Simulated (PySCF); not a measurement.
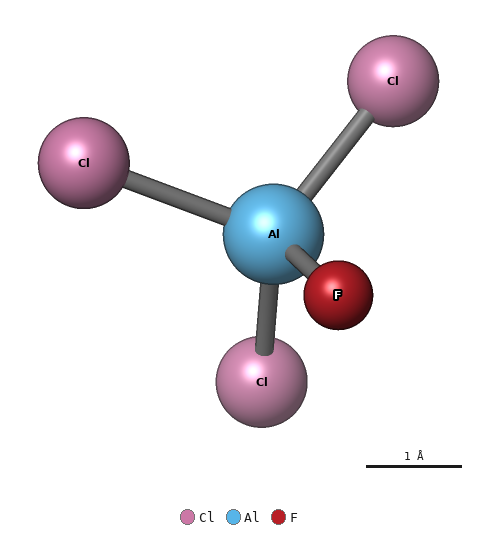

The structure (ball-and-stick view, seen at a tilt). Sticks mark near contacts. Bond lengths as drawn: Al–Cl 2.17 to 2.18 Å and Al–F 1.70 Å.

NMR shielding calculation of AlCl3F (charge −1)

- system: AlCl3F, charge −1, SMILES [F][Al-]([Cl])([Cl])[Cl]
- method: GIAO PBE0/pcSseg-1 NMR shielding, non-relativistic, gas phase (PySCF 2.14.0)

The geometry comes from this level: PBE0-D3(BJ)/ma-def2-SVP. Figures and captions count atoms from 1; the log counts them from 0 in places.

Input file:
```
{"job": {"kind": "nmr", "xc": "PBE0", "basis": "pcSseg-1", "pop": false}, "charge": -1, "multiplicity": 1}
Cl     2.018378    -0.474935     0.302384
Al     0.050876     0.021817    -0.480668
Cl    -0.539971     2.002002     0.189361
Cl    -1.393943    -1.435052     0.230635
F      0.091384    -0.003032    -2.178409
```

The first line tells a small driver script what to run in PySCF; the rest is the geometry in Å.

Run on 1 CPU thread, shared host.

Launch command:
```bash
OMP_NUM_THREADS=1 python <driver script> task.json out
```

Log:
```
coarse grid: 7584 points
cycle   1  E = -1722.4183201183  dE =  4.661e-02  |g| = 6.898e-01  |ddm| = 2.108e+00
cycle   2  E = -1722.3509366779  dE =  6.738e-02  |g| = 1.013e+00  |ddm| = 1.223e+00
cycle   3  E = -1722.5084403814  dE = -1.575e-01  |g| = 1.034e-01  |ddm| = 6.623e-01
cycle   4  E = -1722.5106537690  dE = -2.213e-03  |g| = 2.471e-02  |ddm| = 1.146e-01
cycle   5  E = -1722.5107288082  dE = -7.504e-05  |g| = 5.450e-03  |ddm| = 1.918e-02
cycle   6  E = -1722.5107363167  dE = -7.509e-06  |g| = 1.708e-03  |ddm| = 7.065e-03
final grid: 58736 points
cycle   7  E = -1722.5418752068  dE = -2.542e-05  |g| = 4.617e-03  |ddm| = 9.243e-03
cycle   8  E = -1722.5418752874  dE = -8.060e-08  |g| = 3.469e-03  |ddm| = 5.864e-03
cycle   9  E = -1722.5418773378  dE = -2.050e-06  |g| = 7.698e-04  |ddm| = 3.496e-03
cycle  10  E = -1722.5418774447  dE = -1.070e-07  |g| = 1.741e-04  |ddm| = 5.753e-04
cycle  11  E = -1722.5418774496  dE = -4.850e-09  |g| = 2.706e-05  |ddm| = 1.347e-04
cycle  12  E = -1722.5418774497  dE = -1.423e-10  |g| = 6.490e-06  |ddm| = 2.752e-05
```

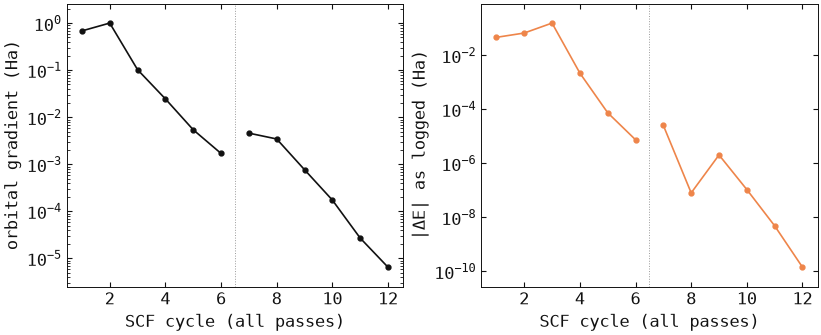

Convergence of the self-consistent field: orbital gradient and size of the energy change against the SCF cycle. The dotted line marks the change from a coarse to the final integration grid. The first 6 cycles use a coarse grid, the final grid takes over at cycle 7, and the field converges after 12 cycles in all.

```
converged SCF energy = -1722.5418774497

GIAO shielding tensors (ppm)
atom      isotropic    diamagn.    paramagn.     s11        s22        s33       span
  0 Cl     969.567    1149.310    -179.742    909.871    913.117   1085.714    175.843
  1 Al     476.578     791.451    -314.872    475.108    475.745    478.882      3.774
  2 Cl     969.542    1149.329    -179.786    910.047    913.292   1085.288    175.241
  3 Cl     968.723    1149.384    -180.662    908.589    912.923   1084.657    176.068
  4 F      326.147     470.584    -144.437    293.032    293.345    392.065     99.032
```

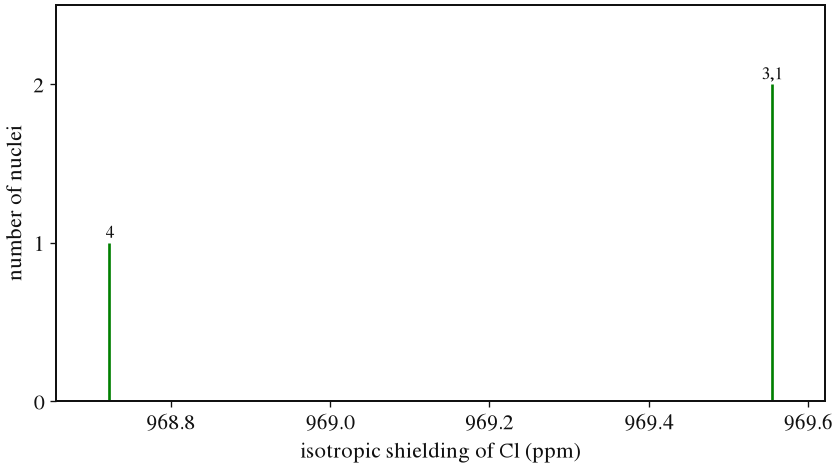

Isotropic shieldings of the chlorine nuclei in this fixed geometry, labelled by atom number; shielding grows to the right, so chemical shift grows to the left. The least shielded is Cl4 (968.7 ppm), the most shielded Cl1 (969.6 ppm).

Key numbers:

```json
{"quantity": "outcome", "value": "converged"}
{"quantity": "total energy", "value": "−1722.541877 hartree"}
{"quantity": "HOMO", "value": "−4.27 eV"}
{"quantity": "LUMO", "value": "5.08 eV"}
{"quantity": "isotropic shielding, Cl", "value": "968.7 to 969.6 ppm"}
{"quantity": "isotropic shielding, Al", "value": "476.6 ppm"}
{"quantity": "isotropic shielding, F", "value": "326.1 ppm"}
{"quantity": "wall time", "value": "5.8 s"}
{"quantity": "peak memory", "value": "0.58 GiB"}
```

Hardware used: one thread of Arm Neoverse V2. The machine was shared with other jobs.
